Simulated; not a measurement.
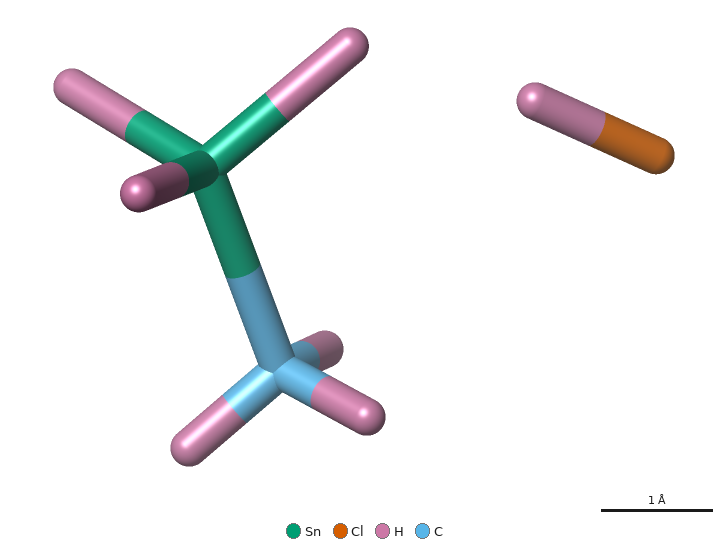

Every bond is drawn as one stick, whatever its order.

Computed geometry: PBE0-D4/def2-TZVP optimisation.

Describe the molecule.

Formula CH₇ClSn. Judged by distances it falls into 2 fragments: CH6Sn, HCl. Coordination: 1 Sn tetrahedral; 1 C tetrahedral.

Run time: a run of the PBE0-D4/def2-TZVP calculation behind this (10 atoms in its input) took 3.3 min on 4 threads of Arm Neoverse V2. The host was shared, and the program was a development build.
